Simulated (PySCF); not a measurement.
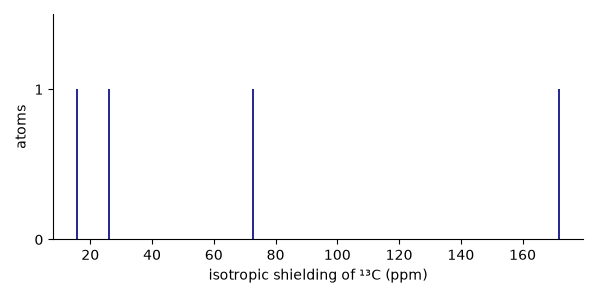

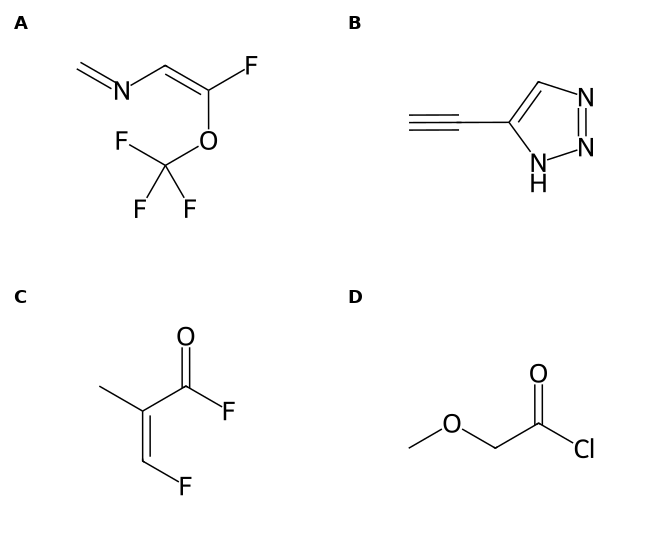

The sticks are computed shieldings of one of the molecules, for one fixed geometry (GFN2-xTB) with near-equal lines merged to their mean. Low shielding means a high chemical shift. Method: GIAO PBE0/pcSseg-1 NMR shielding, non-relativistic, gas phase (PySCF 2.14.0).

### Match the spectrum to a structure.

C, `C/C(=C/F)C(=O)F`. Its 4 C atoms give lines at 15.8, 25.9, 72.7, 171.7 ppm.

Run times: 4 timed runs behind this (PBE0/pcSseg-1 NMR shielding) needed 9.2 to 20 s of wall time each, on one thread of Arm Neoverse V2 or Intel Xeon 6975P-C. Shared hosts.
